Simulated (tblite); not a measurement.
Saddle-point search of C2H11B5

- system: C2H11B5 (nido-B5H9 (vinyl for H, site b on B))
- method: GFN2-xTB saddle search (eigenvector following) and harmonic vibrations, gas phase (tblite 0.8.0)

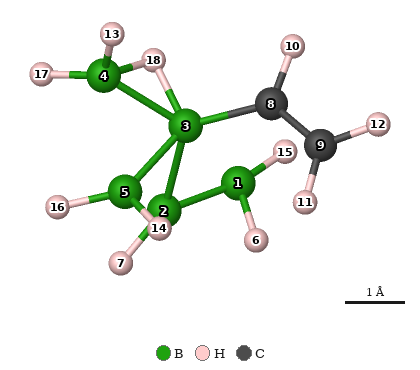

The structure as given in the input (ball-and-stick view, seen at a tilt; atoms are numbered from 1 in the order of the input).

### Summary

- outcome: converged
- total energy: −433.1987 eV
- point group: C1
- hardware: 1 CPU thread, shared host
- wall time: 6 s
- peak memory: 0.19 GiB

### Input file
```
{"job": {"xc": "GFN2-xTB", "basis": "xTB", "kind": "saddle"}, "charge": 0, "multiplicity": 1}
B     -1.171961     1.405471     1.024904
B      0.272137     1.561103     0.502651
B     -0.152852     0.064778    -0.421958
B      0.500241     0.006202    -2.015573
B      1.506907     0.356549    -0.301389
H     -0.409471     1.044299     1.909161
H      1.106700     2.354124     0.704898
C     -0.940717    -1.147391     0.215322
C     -0.589814    -1.918312     1.240739
H     -1.888579    -1.396158    -0.262033
H      0.334911    -1.770370     1.773157
H     -1.206397    -2.728061     1.595134
H      0.564566    -1.054011    -2.517288
H      1.990121    -0.367880     0.495414
H     -2.344510     1.395030     1.187533
H      2.339845     0.976998    -0.855202
H      0.803305     0.921070    -2.685276
H     -0.714433     0.296561    -1.590194
```

The first line tells a small driver script what to run in tblite; the rest is the geometry in Å.

Run as:
```bash
OMP_NUM_THREADS=1 python <driver script> task.json out
```

### Log
```
step      E/eV     max force
  0    -432.94178   0.5851
  1    -432.97765   0.3905
  2    -433.00285   0.3327
  3    -433.01989   0.2833
  4    -433.03792   0.3219
  5    -433.05851   0.4950
  6    -433.12349   0.4030
  7    -433.15934   0.5472
  8    -433.17559   0.2786
  9    -433.17298   0.4840
 10    -433.17893   0.2385
 11    -433.18385   0.0725
 12    -433.18523   0.1235
 13    -433.19148   0.1161
 14    -433.19322   0.0790
 15    -433.19969   0.1514
 16    -433.19349   0.0413
 17    -433.19441   0.0270
 18    -433.19648   0.0792
 19    -433.19557   0.0201
 20    -433.19692   0.0250
 21    -433.19802   0.0221
 22    -433.19856   0.0325
 23    -433.19868   0.0092
 24    -433.19868   0.0149
 25    -433.19871   0.0022
lowest wavenumbers (cm-1): -192.3 86.6 117.9 181.2 201.6 261.5
```

### Trajectory as extended XYZ (Å, eV, eV/Å), 6 of the 12 frames kept, from step=0 to step=25
```
18
Properties=species:S:1:pos:R:3:forces:R:3 step=0 energy=-432.94178
B    -1.1720    1.4055    1.0249    0.1290  -0.1270   0.0250
B     0.2721    1.5611    0.5027   -0.2950   0.2030  -0.1920
B    -0.1529    0.0648   -0.4220    0.0080   0.0510  -0.0570
B     0.5002    0.0062   -2.0156   -0.0480   0.0170   0.0250
B     1.5069    0.3565   -0.3014    0.0550  -0.0400   0.0600
H    -0.4095    1.0443    1.9092   -0.2650  -0.1160   0.3270
H     1.1067    2.3541    0.7049   -0.1530  -0.0390  -0.0500
C    -0.9407   -1.1474    0.2153   -0.0090  -0.0620   0.0660
C    -0.5898   -1.9183    1.2407   -0.0560   0.1370  -0.0660
H    -1.8886   -1.3962   -0.2620    0.0470  -0.0120   0.0460
H     0.3349   -1.7704    1.7732    0.0390   0.0220   0.0300
H    -1.2064   -2.7281    1.5951   -0.0020  -0.0730   0.0090
H     0.5646   -1.0540   -2.5173   -0.0160  -0.0350  -0.0310
H     1.9901   -0.3679    0.4954    0.0020  -0.0880  -0.0010
H    -2.3445    1.3950    1.1875    0.5590   0.0310  -0.1700
H     2.3398    0.9770   -0.8552   -0.0100   0.0100   0.0180
H     0.8033    0.9211   -2.6853    0.0560   0.0010  -0.0780
H    -0.7144    0.2966   -1.5902   -0.0410   0.1190   0.0390
18
Properties=species:S:1:pos:R:3:forces:R:3 step=4 energy=-433.03792
B    -1.0572    1.0743    0.9842    0.1650  -0.1270   0.0300
B     0.3412    1.5689    0.4737    0.0860   0.1250   0.0300
B    -0.1942    0.1509   -0.4559    0.0730   0.0380  -0.1020
B     0.4954    0.0133   -2.0089    0.0100  -0.0170  -0.0330
B     1.4926    0.3617   -0.2554    0.0490   0.0070   0.0340
H    -0.2609    0.9213    1.8995   -0.1890  -0.0050   0.1210
H     0.9424    2.5637    0.6308   -0.2460  -0.2060  -0.0260
C    -0.9894   -1.0513    0.2145    0.0010   0.1030   0.0220
C    -0.6378   -1.7847    1.2707    0.0180  -0.0420   0.0510
H    -1.9007   -1.3569   -0.2927   -0.0070   0.0140  -0.0100
H     0.2533   -1.5727    1.8382    0.0200   0.0000   0.0200
H    -1.2065   -2.6394    1.6032   -0.0120  -0.0110  -0.0040
H     0.4677   -1.0594   -2.4950   -0.0370   0.0270  -0.0160
H     1.9058   -0.4706    0.4830    0.0010   0.0340  -0.0490
H    -2.2033    1.0336    1.2011    0.0730   0.1100  -0.0510
H     2.3742    0.9362   -0.7817    0.0150  -0.0130  -0.0350
H     0.9075    0.8805   -2.6896   -0.0190  -0.0580   0.0100
H    -0.7300    0.4308   -1.6196    0.0010   0.0230   0.0070
18
Properties=species:S:1:pos:R:3:forces:R:3 step=9 energy=-433.17298
B    -1.0306    0.7912    0.9038   -0.2280   0.1690   0.1310
B     0.4773    1.4614    0.5712   -0.0240   0.4680   0.1210
B    -0.2109    0.2791   -0.5118    0.0620   0.0740  -0.1580
B     0.4875   -0.0704   -1.9886    0.0110  -0.0320  -0.0230
B     1.5548    0.4205   -0.1893    0.2180  -0.1460   0.0310
H    -0.2939    0.8391    1.8766   -0.0020  -0.0280   0.0030
H     0.6403    2.6132    0.8000   -0.0740  -0.3700  -0.0870
C    -1.0276   -0.8950    0.2711   -0.0550  -0.2260   0.0980
C    -0.6044   -1.7063    1.2610   -0.0610  -0.0840  -0.0350
H    -1.9245   -1.2263   -0.2460    0.0060   0.0160  -0.0020
H     0.2838   -1.4859    1.8292    0.0020  -0.0150   0.0110
H    -1.1142   -2.6267    1.5218    0.0540   0.1040  -0.0400
H     0.3168   -1.1577   -2.4151    0.0150   0.0650   0.0230
H     1.9680   -0.5441    0.3746   -0.0390   0.0880  -0.0650
H    -2.1593    1.0823    1.0954    0.1740  -0.0280  -0.0500
H     2.4065    0.9669   -0.7970    0.0030  -0.0110  -0.0100
H     0.9852    0.7002   -2.7237   -0.0400  -0.0590   0.0370
H    -0.7548    0.5585   -1.6331   -0.0220   0.0170   0.0150
18
Properties=species:S:1:pos:R:3:forces:R:3 step=15 energy=-433.19969
B    -1.0109    0.8209    0.9596   -0.0650   0.0120   0.0410
B     0.4952    1.5060    0.5156   -0.0090   0.0420   0.0420
B    -0.2339    0.3142   -0.5170    0.0560  -0.0320   0.0860
B     0.5737   -0.1432   -1.9245    0.0790  -0.0100  -0.0420
B     1.5642    0.4581   -0.2482    0.0080  -0.0180  -0.0260
H    -0.4187    0.7751    2.0033   -0.0300   0.0070  -0.0490
H     0.6491    2.6203    0.8301    0.0070  -0.0440  -0.0100
C    -1.0536   -0.8741    0.2821    0.0090  -0.0010   0.0000
C    -0.5945   -1.7410    1.1998    0.0060   0.0120  -0.0170
H    -1.9724   -1.1659   -0.2189    0.0000   0.0030   0.0090
H     0.3148   -1.5562    1.7485   -0.0040   0.0010  -0.0120
H    -1.0984   -2.6689    1.4273   -0.0070  -0.0080   0.0030
H     0.3576   -1.2404   -2.2926    0.0270  -0.0100   0.0120
H     1.9910   -0.4591    0.3710   -0.0050   0.0160   0.0040
H    -2.1393    1.1504    1.0390    0.0710  -0.0150  -0.0040
H     2.4090    0.9981   -0.8723   -0.0010   0.0010  -0.0100
H     0.9754    0.5925   -2.7469   -0.0230  -0.0350   0.0210
H    -0.8082    0.6130   -1.5560   -0.1190   0.0810  -0.0470
18
Properties=species:S:1:pos:R:3:forces:R:3 step=20 energy=-433.19692
B    -1.0114    0.8410    0.9625   -0.0050   0.0070   0.0210
B     0.4932    1.5094    0.5136   -0.0050   0.0070   0.0130
B    -0.1947    0.2820   -0.4913    0.0020  -0.0010  -0.0030
B     0.5193   -0.1220   -1.9512    0.0050  -0.0010  -0.0030
B     1.5752    0.4594   -0.2480    0.0030  -0.0020  -0.0060
H    -0.4859    0.7699    2.0344   -0.0200   0.0010  -0.0150
H     0.6812    2.6115    0.8429    0.0060  -0.0120  -0.0010
C    -1.0321   -0.8896    0.2843   -0.0010  -0.0050   0.0010
C    -0.5922   -1.7498    1.2169    0.0020  -0.0010   0.0000
H    -1.9496   -1.1771   -0.2216    0.0000   0.0000   0.0020
H     0.3152   -1.5679    1.7694    0.0010  -0.0010  -0.0020
H    -1.1104   -2.6676    1.4532   -0.0010   0.0010   0.0030
H     0.3039   -1.2157   -2.3312    0.0040   0.0000   0.0010
H     2.0199   -0.4387    0.3857    0.0000   0.0060  -0.0030
H    -2.1427    1.1599    0.9849    0.0130   0.0010  -0.0070
H     2.4113    0.9972   -0.8837    0.0000   0.0000  -0.0050
H     0.9620    0.6126   -2.7504   -0.0030   0.0000  -0.0010
H    -0.7621    0.5855   -1.5705   -0.0010   0.0010   0.0050
18
Properties=species:S:1:pos:R:3:forces:R:3 step=25 energy=-433.19871
B    -1.0157    0.8712    0.9841    0.0000   0.0010  -0.0010
B     0.4884    1.5061    0.5096    0.0000   0.0020  -0.0010
B    -0.1912    0.2708   -0.4855    0.0000   0.0000  -0.0010
B     0.5453   -0.1343   -1.9471   -0.0010   0.0000   0.0020
B     1.5670    0.4598   -0.2890    0.0010   0.0000   0.0000
H    -0.5857    0.7476    2.0863    0.0000  -0.0010   0.0020
H     0.7467    2.5764    0.8880    0.0000  -0.0010   0.0000
C    -1.0290   -0.8960    0.2811    0.0000  -0.0010   0.0000
C    -0.5862   -1.7540    1.2126    0.0000   0.0000   0.0000
H    -1.9570   -1.1745   -0.2104    0.0000   0.0000   0.0000
H     0.3321   -1.5788    1.7492    0.0000   0.0000   0.0000
H    -1.1126   -2.6626    1.4658    0.0000   0.0000   0.0000
H     0.3253   -1.2309   -2.3158    0.0000   0.0000   0.0000
H     2.0411   -0.4063    0.3685    0.0000   0.0000   0.0000
H    -2.1451    1.1924    0.9344   -0.0010   0.0000   0.0000
H     2.3924    1.0239   -0.9166    0.0000   0.0000   0.0000
H     0.9477    0.5997   -2.7680    0.0010   0.0010  -0.0010
H    -0.7635    0.5894   -1.5471    0.0010  -0.0010   0.0010
```

Hardware: one thread of Arm Neoverse V1. The machine was shared with other jobs.
